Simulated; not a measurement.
# Electrostatic potential of Pb(110)

A slab of Pb(110) between vacuum on both sides (PBE, 7 × 9 k-points in the plane). The curve is the electrostatic potential energy of an electron, averaged over planes parallel to the surface; zero is the Fermi level.

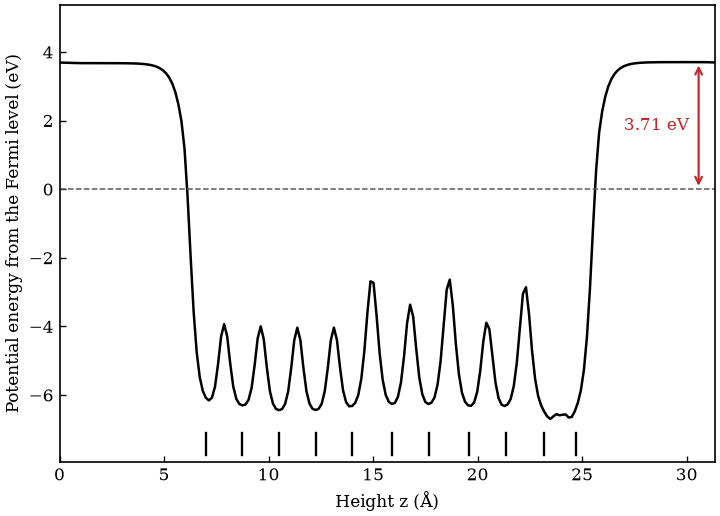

Away from the slab the potential is flat, and its height above the Fermi level is the work function: 3.71 eV on the upper face and 3.68 eV on the lower one. The ticks at the foot mark the 11 atomic layers, 17.7 Å from the first to the last. Near the lower face the layers keep the bulk's spacing, near the upper one they are relaxed. Near the atoms the curve depends on how their cores are smoothed; only its flat parts count here.

Unless a measurement is named, the values are calculated.

Measured cost: 88 s on 4 threads of Arm Neoverse N1, shared host (SCF, PBE, Pb, 11 atoms, k-mesh 7×9×1, cutoff 420 eV).
